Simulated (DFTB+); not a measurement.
Energy and gradient calculation, with input and output: C2H10N2Si

- system: C2H10N2Si
- method: GFN1-xTB, R-SCC, dispersion built in (DFTB+ 25.1)

The geometry: force field.

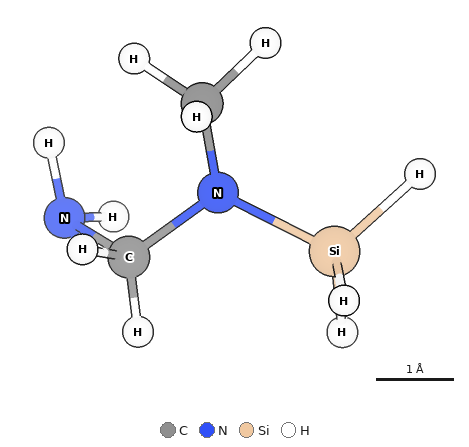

The input geometry (ball-and-stick view, seen at a tilt). Bond lengths as drawn: C–H 0.99 to 1.15 Å, C–N 1.42 to 1.48 Å, H–N 1.00 to 1.01 Å, H–Si 1.49 to 1.51 Å and N–Si 1.70 Å.

### Input (dftb_in.hsd)
```
# GFN1-XTB energy and gradient
Geometry = xyzFormat {
  <<< "input.xyz"
}

Hamiltonian = xTB {
  Method = "GFN1-xTB"
  Charge = 0
  Filling = Fermi {
    Temperature [K] = 1000
  }
}

Analysis {
  PrintForces = Yes
}

Options {
  WriteResultsTag = Yes
}

ParserOptions {
  ParserVersion = 14
}
```

### File input.xyz
```
15

C     -1.130600     0.702500     0.561700
N      0.090400     0.201300     0.046200
Si     1.516700     0.547900     0.906700
C     -0.043200    -1.113000    -0.510900
N     -0.476500    -0.942400    -1.911300
H     -1.090500     1.833200     0.774600
H     -1.475900     0.234900     1.467000
H     -1.945500     0.682400    -0.195600
H      1.588900     2.017300     1.243400
H      2.701400     0.134400     0.107700
H      1.491300    -0.230000     2.201600
H     -0.868400    -1.684900     0.044800
H      0.739300    -1.716500    -0.502300
H      0.210900    -0.320800    -2.279100
H     -1.330200    -0.397100    -1.925100
```

Hardware: 1 thread of Intel Xeon (Sapphire Rapids), 192 GiB of memory available, shared host.

Launched with:
```bash
dftb+ > dftb.out
```

### What the program printed
```
|  DFTB+ development version (commit: a23bfb2)

Reading input file 'dftb_in.hsd'
Parser version: 14

--------------------------------------------------------------------------------

Processed input in HSD format written to 'dftb_pin.hsd'

Starting initialization...
--------------------------------------------------------------------------------
OpenMP threads:              1
Chosen random seed:          328623349
Current stacksize:           unlimited
Mode:                        Static calculation
Self consistent charges:     Yes
SCC-tolerance:                 0.100000E-04
Max. scc iterations:                    100
Shell resolved Hubbard:      Yes
Spin polarisation:           No
Nr. of up electrons:            16.000000
Nr. of down electrons:          16.000000
Periodic boundaries:         No
Electronic solver:           Relatively robust
Mixer:                       Broyden mixer
Mixing parameter:                  0.200000
Nr. of chrg. vec. in memory:            100
Max. SCC-cycles:                        100
tblite library version:      0.3.0
-> parametrization:          GFN1-xTB
-> repulsion:                Yes
-> dispersion:               Yes
-> halogen bonding:          Yes
-> electrostatics:           Yes
   -> isotropic:             Yes
   -> anisotropic:           No
   -> third-order:           Yes
Electronic temperature:              0.316682E-02 H      0.861734E-01 eV
Initial charges:             Set automatically (system chrg:   0.000E+00)
Included shells:             C:  s, p
                             N:  s, p
                            Si:  s, p, d
                             H:  s, s2
Extra options:
                             Mulliken analysis
                             Force calculation
Force type                   original

--------------------------------------------------------------------------------

***  Geometry step: 0

 iSCC Total electronic   Diff electronic      SCC error
    1   -0.17984539E+02    0.00000000E+00    0.13429515E+01
    2   -0.18038558E+02   -0.17984539E+02    0.96066748E+00
    3   -0.18045996E+02   -0.54019058E-01    0.41454005E+00
    4   -0.18057363E+02   -0.74384303E-02    0.28402674E+00
    5   -0.18067129E+02   -0.11367069E-01    0.74832344E-01
    6   -0.18068596E+02   -0.97659594E-02    0.67305517E-02
    7   -0.18068627E+02   -0.14670048E-02    0.43878753E-02
    8   -0.18068632E+02   -0.30486030E-04    0.21212873E-02
    9   -0.18068632E+02   -0.49633654E-05    0.10778650E-02
   10   -0.18068633E+02   -0.88623907E-06    0.30320525E-03
   11   -0.18068633E+02   -0.14203076E-06    0.91471215E-04
   12   -0.18068633E+02   -0.23171829E-08    0.12152743E-04
   13   -0.18068633E+02   -0.10957280E-08    0.93495349E-05

Total Energy:                      -17.8744578265 H         -486.3887 eV
Extrapolated to 0K:                -17.8744578265 H         -486.3887 eV
Total Mermin free energy:          -17.8744578265 H         -486.3887 eV
Force related energy:              -17.8744578265 H         -486.3887 eV

--------------------------------------------------------------------------------
--------------------------------------------------------------------------------
SCC                                    +       0.01 ( 59.2%)       0.03 ( 77.8%)
--------------------------------------------------------------------------------
Missing                                +       0.01 ( 40.8%)       0.01 ( 22.2%)
Total                                  =       0.02 (100.0%)       0.04 (100.0%)
--------------------------------------------------------------------------------
```

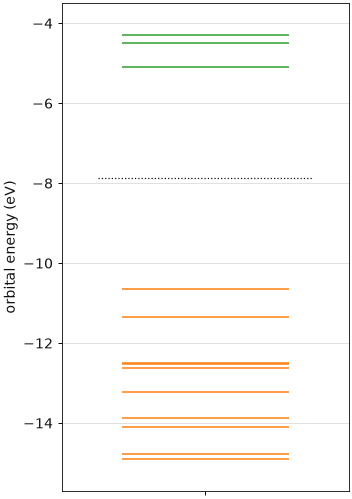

Orbital energies near the frontier; the dotted line parts filled from empty levels, and levels within 0.02 eV of each other stand side by side. Highest filled −10.66 eV, lowest empty −5.09 eV, 5.57 eV apart.

### Key numbers

| quantity | value |
| --- | --- |
| outcome | converged |
| Mermin free energy | −17.874458 hartree |
| basis functions | 45 |
| largest force | 5.944 eV/Å |
| HOMO | −10.66 eV |
| LUMO | −5.09 eV |
| dipole moment | 1.82 D |
| peak memory | 0.071 GiB |

Settings noted for this run: electronic_temperature.

The DFTB+ run behind this (15 atoms in its input) needed 0.08 s (wall time) on one thread of Intel Xeon Platinum 8488C (Sapphire Rapids). The machine was shared, so the time is rough.
